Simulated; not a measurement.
# Levels of theory for the phonons of Li2PdSeO (built on the sites of a database entry of Li2PdO2), part 3 of 3

Aim: how much do the phonons of Li2PdSeO (built on the sites of a database entry of Li2PdO2) hang on the functional and the potentials, and what does each cost?

DFT PBEsol, scalar-relativistic, plane waves, PAW (the session's first sound run).

So far, highest optical mode at the zone centre (no LO-TO term) (cm⁻¹): step 5 (phonons at this level, cutoff 420 eV, level PBEsol, PAW) 458; step 7 (LDA, PAW, cell volume -4.4 %) 488; step 9 (PBE, PAW, cell volume +4.1 %) 438.

The structure was built from a prototype and need not be the compound's stable phase.

## Step 10: Relaxation at the next level, cutoff 420 eV, level revPBE, PAW

revPBE binds more weakly than PBE, so it marks the soft end of the GGA family. The cell is relaxed at this level first, starting from the base cell; the level goes from PBEsol, PAW to revPBE, PAW.

This step: DFT revPBE, scalar-relativistic, plane waves, PAW.

The input, input.yaml:

```yaml
crystal:
  lattice:
    - [-1.6022193188, 1.982518069, 5.8115202228]
    - [1.6022193188, -1.982518069, 5.8115202228]
    - [1.6022193188, 1.982518069, -5.8115202228]
  atoms:
    - { symbol: Li, position: [0.3595130836, 0.3595130836, 0.0] }
    - { symbol: Li, position: [0.7354688706, 0.7354688706, 0.0] }
    - { symbol: Pd, position: [-0.0385392393, -0.0385392393, 0.0] }
    - { symbol: Se, position: [0.1092724978, 0.6092724978, 0.5] }
    - { symbol: O, position: [0.8342847872, 0.3342847872, 0.5] }
kpoints:
  mp_grid: { grid: [12, 12, 12] }
hamiltonian:
  xc: revpbe
scf:
  occupations: { method: gaussian, width: 0.01 }
output:
  forces: true
  stress: true
  eigenvalues: true
relax:
  adjacent_minimum: "off"
  f_tol: 0.001
  max_steps: 60
  cell: { stress_tol: 0.01 }
```

Run with:

```sh
$ dft run input.yaml --threads 8 --pin off --max-ram 14336MiB --backend cpu --events-out ev --progress --plain --runs-dir out
```

Numbers of over 12 decimals in the logs are rounded to 6 here.

The program printed:

```text
[...]
Crystal: 5 atoms, lattice volume = 73.840 Å³
Basis set: ecut = 420 eV, 1465 PW (Γ), FFT grids on a1+a3, a2+a3, a3, exchange–correlation on 54×48×90 points (8 copies of the dense FFT grid, shifted against one another)
Bands: 28, of which v1, the nominal top of the filled ones, is band 23 counted from 1 (22 counted from 0)
Symmetry: 4 space group operations
[...]
cell:  # Å, volume = 79.6099 Å³
    - [-1.649015, 2.020986, 5.971988]
    - [1.649015, -2.020986, 5.971988]
    - [1.649015, 2.020986, -5.971988]
  atoms:
    - { symbol: Li, position: [0.361912, 0.361912, 0.0] }
    - { symbol: Li, position: [0.735191, 0.735191, 0.0] }
    - { symbol: Pd, position: [-0.038071, -0.038071, 0.0] }
    - { symbol: Se, position: [0.106446, 0.606446, 0.500000] }
    - { symbol: O, position: [0.834523, 0.334523, 0.5] }
[key lines of the parts left out:]
SCF converged after 7 iterations
Free energy (F): -13433.587171 eV
Fermi energy:    7.289164 eV
P = ⅓ Tr σ = 0.0012 GPa (0.012 kbar)
```

It took 80 s on 8 threads of Arm Neoverse V2, shared host; peak memory 0.85 GiB.

Relaxation path:

```tsv
step	energy less that of the first step (eV)	largest force component (eV/Å)	pressure (GPa)	volume (Å³)
1	0.0000	0.4464	5.48	73.84
2	-0.0740	0.2189	1.06	77.77
3	-0.0804	0.0538	0.17	78.95
4	-0.0810	0.0184	0.01	79.36
5	-0.0811	0.0224	0.03	79.26
6	-0.0812	0.0032	-0.01	79.37
7	-0.0812	0.0009	0.00	79.37
8*	-0.0891	0.0009	0.15	79.37
9	-0.0889	0.0021	0.01	79.59
10	-0.0889	0.0004	0.00	79.61
11*	-0.0892	0.0004	0.00	79.61
```

Relaxation steps marked * repeat the geometry before them on a plane-wave basis chosen anew for their cell, so energy and pressure can jump there.

The run keeps the 4 symmetry operations that it works with, so distortions that break them were not tested.

```tsv
conventional cell, symmetrised	before	after	change
a (Å)	3.204	3.298	+2.9 %
b (Å)	3.965	4.042	+1.9 %
c (Å)	11.623	11.944	+2.8 %
volume (Å³/atom)	14.77	15.92	+7.8 %
```

The atoms that moved most (Å, as changes of fractional coordinates times the final cell):

```tsv
atom	dx	dy	dz	length
Se4	0.000	0.000	-0.034	0.034
Li1	0.000	0.000	0.029	0.029
Pd3	0.000	0.000	0.006	0.006
```

The relaxed structure:

```cif
data_structure
_symmetry_space_group_name_H-M 'P 1'
_symmetry_Int_Tables_number 1
_cell_length_a 6.5168
_cell_length_b 6.5168
_cell_length_c 6.5168
_cell_angle_alpha 150.685
_cell_angle_beta 143.867
_cell_angle_gamma 47.188
_cell_volume 79.61
loop_
_atom_site_label
_atom_site_type_symbol
_atom_site_fract_x
_atom_site_fract_y
_atom_site_fract_z
_atom_site_occupancy
Li1 Li 0.36191 0.36191 0.00000 1
Li2 Li 0.73519 0.73519 0.00000 1
Pd3 Pd 0.96193 0.96193 0.00000 1
Se4 Se 0.10645 0.60645 0.50000 1
O5 O 0.83452 0.33452 0.50000 1
```

The volume is 15.92 Å³/atom, +7.8 % against the base level.

The cell grew by 7.8 % in volume. First to last step the energy falls by 0.089 eV, across changes of basis; the largest move, 0.034 Å, is that of Se4.

## Step 11: Phonons at this level, cutoff 420 eV, level revPBE, PAW

Phonons at this level's own cell.

The input, input.yaml:

```yaml
crystal:
  lattice:
    - [-1.6490153853, 2.020985867, 5.9719880252]
    - [1.6490153853, -2.020985867, 5.9719880252]
    - [1.6490153853, 2.020985867, -5.9719880252]
  atoms:
    - { symbol: Li, position: [0.3619117935, 0.3619117935, 0.0] }
    - { symbol: Li, position: [0.7351905893, 0.7351905893, 0.0] }
    - { symbol: Pd, position: [-0.0380709965, -0.0380709965, 0.0] }
    - { symbol: Se, position: [0.1064460385, 0.6064460385, 0.5] }
    - { symbol: O, position: [0.8345225752, 0.3345225752, 0.5] }
kpoints:
  mp_grid: { grid: [12, 12, 12] }
hamiltonian:
  xc: revpbe
scf:
  occupations: { method: gaussian, width: 0.01 }
output:
  eigenvalues: true
phonons:
  method: dfpt
```

The program printed:

```text
[...]
Crystal: 5 atoms, lattice volume = 79.610 Å³
Basis set: ecut = 420 eV, 1557 PW (Γ), exchange–correlation on 90×90×90 points (8 copies of the dense FFT grid, shifted against one another)
Bands: 28, of which v1, the nominal top of the filled ones, is band 23 counted from 1 (22 counted from 0)
Symmetry: 4 space group operations
k-points: 280 of 1728 (time reversal used)
[...]
k-point 1: bands = [... 19 lower, 5.1843, 5.3932, 5.7716, 6.6399, 8.8050, 9.2111, 12.3105, 13.7514, ... 1 higher]
  k-point 2: bands = [... 19 lower, 5.1627, 5.5584, 5.8549, 6.5104, 8.3537, 9.7449, 12.7975, 13.5138, ... 1 higher]
  k-point 279: bands = [... 19 lower, 5.0820, 5.2360, 5.3193, 7.0018, 9.4491, 10.7647, 11.7545, 12.8848, ... 1 higher]
[...]
ASR residual: 4.044e-5 → 0.000e0 eV/Å²; symmetrization residual: 9.676e-7 eV/Å²
  ASR residual per site (eV/Å²): 8.91e-6 1.70e-5 2.10e-5 1.40e-5 4.04e-5
[...]
[key lines of the parts left out:]
SCF converged after 13 iterations
Free energy (F): -13433.587172 eV
Fermi energy:    7.289165 eV
```

Run time: 3.2 min. Hardware: 8 threads; peak memory 2.3 GiB.

Without the LO-TO term. Patterns of degenerate modes are one choice out of their space. Modes at Γ, with each element's share of the kinetic energy:

```tsv
mode	frequency (cm⁻¹)	symmetry	Li %	Pd %	Se %	O %
1	0.0	acoustic	6	49	37	7
2	0.0	acoustic	6	49	37	7
3	0.0	acoustic	6	49	37	7
4	74.0	B2	3	29	59	8
5	159.1	B1	67	1	15	17
6	169.2	A1	89	1	7	3
7	196.0	B2	19	21	0	61
8	240.9	B1	21	36	43	0
9	257.5	A1	2	42	55	0
10	264.9	B1	87	7	5	1
11	340.3	B1	19	6	0	75
12	369.2	A1	28	7	1	64
13	375.3	B2	75	0	1	24
14	390.0	A1	75	0	0	25
15	414.6	B2	97	0	3	0
```

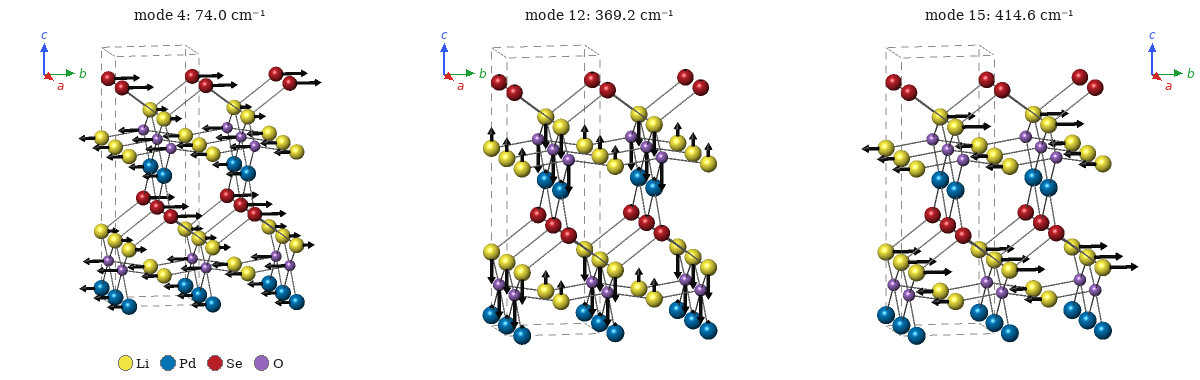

Displacement patterns of modes 4, 12 and 15 at Γ; arrows are exaggerated. 2×2×1 conventional cells are drawn. Some periodic images of atoms are drawn too.

The highest optical mode at the zone centre (no LO-TO term) is 414.6 cm⁻¹, -43.7 cm⁻¹ against the base run, at a volume +7.8 % from the base. Acoustic zeros apart, the lowest mode solved is real, 74.0 cm⁻¹.

## Step 12: Relaxation at the next level, cutoff 1170.09 eV, level LDA, NC

LDA is the simplest rung. It overbinds, so a smaller cell is to be expected. Norm-conserving potentials are used, which need a higher cutoff. The cell is relaxed at this level first, starting from the base cell; the level goes from PBEsol, PAW to LDA, NC, with a cutoff of 1170 eV. More than one thing changes, so a shift can't be laid on one alone.

This step: DFT LDA, scalar-relativistic, plane waves, norm-conserving pseudopotentials.

The input, input.yaml:

```yaml
crystal:
  lattice:
    - [-1.6022193188, 1.982518069, 5.8115202228]
    - [1.6022193188, -1.982518069, 5.8115202228]
    - [1.6022193188, 1.982518069, -5.8115202228]
  atoms:
    - { symbol: Li, position: [0.3595130836, 0.3595130836, 0.0] }
    - { symbol: Li, position: [0.7354688706, 0.7354688706, 0.0] }
    - { symbol: Pd, position: [-0.0385392393, -0.0385392393, 0.0] }
    - { symbol: Se, position: [0.1092724978, 0.6092724978, 0.5] }
    - { symbol: O, position: [0.8342847872, 0.3342847872, 0.5] }
kpoints:
  mp_grid: { grid: [12, 12, 12] }
hamiltonian:
  xc: lda
  pseudopotentials: { kind: nc }
scf:
  occupations: { method: gaussian, width: 0.01 }
output:
  forces: true
  stress: true
  eigenvalues: true
relax:
  adjacent_minimum: "off"
  f_tol: 0.001
  max_steps: 60
  cell: { stress_tol: 0.01 }
```

The program printed:

```text
[...]
Crystal: 5 atoms, lattice volume = 73.840 Å³
Basis set: ecut = 1170.089609 eV, 6687 PW (Γ), FFT grids on a1+a3, a2+a3, a3
Bands: 28, of which v1, the nominal top of the filled ones, is band 23 counted from 1 (22 counted from 0)
Symmetry: 4 space group operations
[...]
k-points: 280 of 1728 (time reversal used)
[...]
cell:  # Å, volume = 70.5444 Å³
    - [-1.579381, 1.942584, 5.748249]
    - [1.579381, -1.942584, 5.748249]
    - [1.579381, 1.942584, -5.748249]
  atoms:
    - { symbol: Li, position: [0.357137, 0.357137, 0.0] }
    - { symbol: Li, position: [0.737000, 0.737000, 0.0] }
    - { symbol: Pd, position: [-0.038704, -0.038704, 0.0] }
    - { symbol: Se, position: [0.110821, 0.610821, 0.500000] }
    - { symbol: O, position: [0.833747, 0.333747, 0.500000] }
[key lines of the parts left out:]
SCF converged after 8 iterations
Free energy (F): -7809.579847 eV
Fermi energy:    8.569503 eV
P = ⅓ Tr σ = -0.0009 GPa (-0.009 kbar)
```

The job ended after 3.6 min (8 threads; peak memory 1.9 GiB).

Relaxation path:

```tsv
step	energy less that of the first step (eV)	largest force component (eV/Å)	pressure (GPa)	volume (Å³)
1	0.0000	0.1695	-3.03	73.84
2	-0.0250	0.1220	-0.70	71.64
3	-0.0296	0.0383	0.03	70.68
4	-0.0302	0.0223	0.02	70.55
5	-0.0303	0.0053	0.00	70.54
6	-0.0303	0.0009	0.00	70.54
7*	-0.0301	0.0009	0.00	70.54
```

Relaxation steps marked * repeat the geometry before them on a plane-wave basis chosen anew for their cell, so energy and pressure can jump there.

Forces are held to the 4 operations that the run works with; a distortion that breaks them can't arise in this run.

```tsv
conventional cell, symmetrised	before	after	change
a (Å)	3.204	3.159	-1.4 %
b (Å)	3.965	3.885	-2.0 %
c (Å)	11.623	11.496	-1.1 %
volume (Å³/atom)	14.77	14.11	-4.5 %
```

The atoms that moved most (Å, as changes of fractional coordinates times the final cell):

```tsv
atom	dx	dy	dz	length
Li1	0.000	0.000	-0.027	0.027
Se4	0.000	0.000	0.018	0.018
Li2	0.000	0.000	0.018	0.018
O5	0.000	0.000	-0.006	0.006
```

Final coordinates:

```xyz
5
Lattice="-1.5794 1.9426 5.7482 1.5794 -1.9426 5.7482 1.5794 1.9426 -5.7482" Properties=species:S:1:pos:R:3 pbc="T T T"
Li    0.0000    0.0000    4.1058
Li    0.0000    0.0000    8.4729
Pd    0.0000    0.0000   -0.4450
Se    1.5794    0.0000    1.2741
O     0.0000    1.9426    3.8369
```

The volume is 14.11 Å³/atom, -4.5 % against the base level.

## Step 13: Phonons at this level, cutoff 1170.09 eV, level LDA, NC

Phonons at this level's own cell.

input.yaml, the sections that differ from step 12:

```yaml
crystal:
  lattice:
    - [-1.5793813951, 1.9425841676, 5.748248962]
    - [1.5793813951, -1.9425841676, 5.748248962]
    - [1.5793813951, 1.9425841676, -5.748248962]
  atoms:
    - { symbol: Li, position: [0.3571368035, 0.3571368035, 0.0] }
    - { symbol: Li, position: [0.7369995891, 0.7369995891, 0.0] }
    - { symbol: Pd, position: [-0.0387041422, -0.0387041422, 0.0] }
    - { symbol: Se, position: [0.1108211585, 0.6108211585, 0.5] }
    - { symbol: O, position: [0.833746591, 0.333746591, 0.5] }
output:
  eigenvalues: true
phonons:
  method: dfpt
# kpoints, hamiltonian, scf: as in step 12
# relax: removed
```

The program printed:

```text
[...]
Crystal: 5 atoms, lattice volume = 70.544 Å³
Basis set: ecut = 1170.089609 eV, 6439 PW (Γ), exchange–correlation on 144×144×144 points (8 copies of the dense FFT grid, shifted against one another)
Bands: 28, of which v1, the nominal top of the filled ones, is band 23 counted from 1 (22 counted from 0)
Symmetry: 4 space group operations
k-points: 280 of 1728 (time reversal used)
[...]
k-point 1: bands = [... 19 lower, 6.0846, 6.4856, 6.9561, 7.8500, 10.1820, 10.5990, 13.5128, 15.2160, ... 1 higher]
  k-point 2: bands = [... 19 lower, 6.0765, 6.6584, 7.0354, 7.7139, 9.6583, 11.0936, 14.1008, 14.9930, ... 1 higher]
  k-point 279: bands = [... 19 lower, 6.0572, 6.3227, 6.4148, 8.3150, 11.0280, 12.3408, 13.2415, 13.9124, ... 1 higher]
[...]
ASR residual: 1.524e-4 → 0.000e0 eV/Å²; symmetrization residual: 1.637e-5 eV/Å²
  ASR residual per site (eV/Å²): 9.81e-6 2.95e-6 8.43e-5 3.07e-5 1.52e-4
[...]
[key lines of the parts left out:]
SCF converged after 15 iterations
Free energy (F): -7809.579847 eV
Fermi energy:    8.569502 eV
```

The job ended after 12 min (8 threads; peak memory 6 GiB).

The highest optical mode at the zone centre (no LO-TO term) is 490.5 cm⁻¹, +32.2 cm⁻¹ against the base run, at a volume -4.5 % from the base. Acoustic zeros apart, the lowest mode solved is real, 67.7 cm⁻¹.

## Step 14: Relaxation at the next level, cutoff 420 eV, level RPBE, PAW

RPBE binds more weakly than PBE, so it marks the soft end of the GGA family. The cell is relaxed at this level first, starting from the base cell; the level goes from PBEsol, PAW to RPBE, PAW.

This step: DFT RPBE, scalar-relativistic, plane waves, PAW.

The input, input.yaml:

```yaml
crystal:
  lattice:
    - [-1.6022193188, 1.982518069, 5.8115202228]
    - [1.6022193188, -1.982518069, 5.8115202228]
    - [1.6022193188, 1.982518069, -5.8115202228]
  atoms:
    - { symbol: Li, position: [0.3595130836, 0.3595130836, 0.0] }
    - { symbol: Li, position: [0.7354688706, 0.7354688706, 0.0] }
    - { symbol: Pd, position: [-0.0385392393, -0.0385392393, 0.0] }
    - { symbol: Se, position: [0.1092724978, 0.6092724978, 0.5] }
    - { symbol: O, position: [0.8342847872, 0.3342847872, 0.5] }
kpoints:
  mp_grid: { grid: [12, 12, 12] }
hamiltonian:
  xc: rpbe
scf:
  occupations: { method: gaussian, width: 0.01 }
output:
  forces: true
  stress: true
  eigenvalues: true
relax:
  adjacent_minimum: "off"
  f_tol: 0.001
  max_steps: 60
  cell: { stress_tol: 0.01 }
```

The program printed:

```text
[...]
Crystal: 5 atoms, lattice volume = 73.840 Å³
Basis set: ecut = 420 eV, 1465 PW (Γ), FFT grids on a1+a3, a2+a3, a3, exchange–correlation on 54×48×90 points (8 copies of the dense FFT grid, shifted against one another)
Bands: 28, of which v1, the nominal top of the filled ones, is band 23 counted from 1 (22 counted from 0)
Symmetry: 4 space group operations
[...]
cell:  # Å, volume = 80.1764 Å³
    - [-1.654002, 2.021946, 5.993504]
    - [1.654002, -2.021946, 5.993504]
    - [1.654002, 2.021946, -5.993504]
  atoms:
    - { symbol: Li, position: [0.362361, 0.362361, 0.0] }
    - { symbol: Li, position: [0.735245, 0.735245, 0.0] }
    - { symbol: Pd, position: [-0.038051, -0.038051, 0.0] }
    - { symbol: Se, position: [0.106036, 0.606036, 0.500000] }
    - { symbol: O, position: [0.834410, 0.334410, 0.5] }
[key lines of the parts left out:]
SCF converged after 9 iterations
Free energy (F): -13438.402485 eV
Fermi energy:    7.231721 eV
P = ⅓ Tr σ = 0.0014 GPa (0.014 kbar)
```

Run time: 96 s. Hardware: 8 threads; peak memory 0.86 GiB.

The volume is 16.04 Å³/atom, +8.6 % against the base level.

## Step 15: Phonons at this level, cutoff 420 eV, level RPBE, PAW

Phonons at this level's own cell.

The input, input.yaml:

```yaml
crystal:
  lattice:
    - [-1.6540020468, 2.021945958, 5.993504172]
    - [1.6540020468, -2.021945958, 5.993504172]
    - [1.6540020468, 2.021945958, -5.993504172]
  atoms:
    - { symbol: Li, position: [0.3623608002, 0.3623608002, 0.0] }
    - { symbol: Li, position: [0.7352445301, 0.7352445301, 0.0] }
    - { symbol: Pd, position: [-0.0380512728, -0.0380512728, 0.0] }
    - { symbol: Se, position: [0.1060356892, 0.6060356892, 0.5] }
    - { symbol: O, position: [0.8344102531, 0.3344102531, 0.5] }
kpoints:
  mp_grid: { grid: [12, 12, 12] }
hamiltonian:
  xc: rpbe
scf:
  occupations: { method: gaussian, width: 0.01 }
output:
  eigenvalues: true
phonons:
  method: dfpt
```

The program printed:

```text
[...]
Crystal: 5 atoms, lattice volume = 80.176 Å³
Basis set: ecut = 420 eV, 1567 PW (Γ), exchange–correlation on 90×90×90 points (8 copies of the dense FFT grid, shifted against one another)
Bands: 28, of which v1, the nominal top of the filled ones, is band 23 counted from 1 (22 counted from 0)
Symmetry: 4 space group operations
k-points: 280 of 1728 (time reversal used)
[...]
k-point 1: bands = [... 19 lower, 5.1481, 5.3438, 5.7126, 6.5888, 8.7325, 9.1474, 12.2876, 13.6998, ... 1 higher]
  k-point 2: bands = [... 19 lower, 5.1247, 5.5059, 5.7968, 6.4578, 8.2869, 9.6828, 12.7552, 13.4718, ... 1 higher]
  k-point 279: bands = [... 19 lower, 5.0353, 5.1877, 5.2659, 6.9426, 9.3611, 10.6797, 11.7011, 12.8529, ... 1 higher]
[...]
ASR residual: 9.080e-5 → 0.000e0 eV/Å²; symmetrization residual: 1.122e-6 eV/Å²
  ASR residual per site (eV/Å²): 1.28e-5 1.83e-5 9.08e-5 2.34e-5 8.19e-5
[...]
[key lines of the parts left out:]
SCF converged after 13 iterations
Free energy (F): -13438.402485 eV
Fermi energy:    7.231722 eV
```

Wall time 3.3 min (8 threads); peak memory 2.3 GiB; 24 min of CPU time.

The highest optical mode at the zone centre (no LO-TO term) is 410.9 cm⁻¹, -47.3 cm⁻¹ against the base run, at a volume +8.6 % from the base. Acoustic zeros apart, the lowest mode solved is real, 74.4 cm⁻¹.

## Step 16: The series together

Times are for 8 threads of Arm Neoverse V2, shared host. The series side by side:

```tsv
no.	level	highest optical mode at the zone centre (no LO-TO term) (cm⁻¹)	volume per atom (Å³)	lowest optical zone-centre mode (cm⁻¹)	time	memory (GiB)
1	PBEsol, PAW	458.3	14.77	68.38	3.1 min	2.2
2	LDA, PAW	488.3	14.11	67.91	2.9 min	2.1
3	PBE, PAW	437.7	15.38	72.12	3.1 min	2.3
4	revPBE, PAW	414.6	15.92	74.01	3.2 min	2.3
5	LDA, NC	490.5	14.11	67.7	12 min	6.0
6	RPBE, PAW	410.9	16.04	74.4	3.3 min	2.3
```

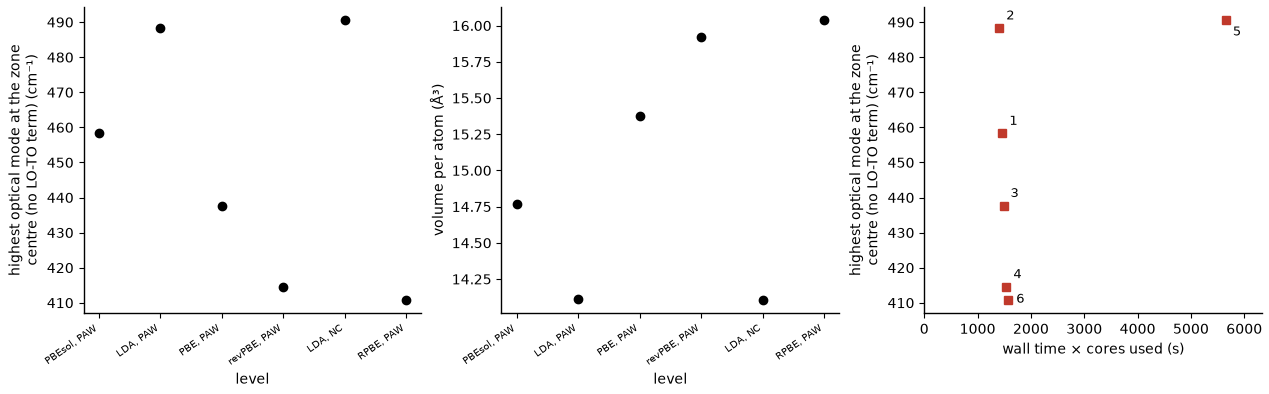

The series as plots; the last panel sets the first result against cost, with the runs numbered as in the table.

## Step 17: The ladder

All rungs together, with their cost.

Cost is the CPU time of the rung's last relaxation and its phonon run. Ladder, by row:

```tsv
level	volume (Å³/atom)	gap on mesh (eV)	highest optical mode at Γ (cm⁻¹)	lowest solved mode, acoustic zeros apart (cm⁻¹)	highest frequency (cm⁻¹)	zero-point energy (eV/cell)	mean ε∞	core-minutes
PBEsol, PAW	14.77	0.103	458.3	68.4	–	–	–	28.1
LDA, PAW	14.11	0.045	488.3	67.9	–	–	–	31.9
PBE, PAW	15.38	0.098	437.7	72.1	–	–	–	33.8
revPBE, PAW	15.92	0.149	414.6	74	–	–	–	34.3
LDA, NC	14.11	0.03	490.5	67.7	–	–	–	119.9
RPBE, PAW	16.04	0.147	410.9	74.4	–	–	–	36.8
```

## Step 18: Results

```
highest optical mode at the zone centre (no LO-TO term), PBEsol, PAW : 458 cm⁻¹
highest optical mode at the zone centre (no LO-TO term), LDA, PAW    : 488 cm⁻¹
highest optical mode at the zone centre (no LO-TO term), PBE, PAW    : 438 cm⁻¹
highest optical mode at the zone centre (no LO-TO term), revPBE, PAW : 415 cm⁻¹
highest optical mode at the zone centre (no LO-TO term), LDA, NC     : 490 cm⁻¹
highest optical mode at the zone centre (no LO-TO term), RPBE, PAW   : 411 cm⁻¹
```

What this shows: Across the rungs the highest optical mode at the zone centre (no LO-TO term) spans 411 cm⁻¹ (RPBE, PAW) to 490 cm⁻¹ (LDA, NC), a spread of 17.4 % of the base value, while the cell spans 14.11 (LDA, NC) to 16.04 Å³/atom (RPBE, PAW). Rung by rung, a larger cell goes with a softer mode, which suggests that volume drives much of the spread. The phonon runs cost from 22 min (LDA, PAW) to 1.5 h (LDA, NC) of CPU time. The lowest optical mode at Γ spans 68 cm⁻¹ (LDA, NC) to 74 cm⁻¹ (RPBE, PAW). The gap on the mesh is under 0.05 eV for LDA, PAW and LDA, NC and larger for the other rungs. With no gap, or one that is small against the smearing, the frequencies hang on the k mesh and the smearing, most of all near Kohn anomalies. The starting cell was built on a prototype and not taken from a measurement, so the phase need not exist. These are harmonic frequencies at zero temperature: anharmonic shifts, linewidths and thermal expansion are left out.

[Logs are printed without paths, hosts, clocks, repeated set-up lines and the standing remarks that a program may print on its own settings, such as how far it seeks lower states.]

[Hosts, paths, dates, database ids (printed as entryN), source tags and the programs' standing remarks are cut or masked in the printed files.]
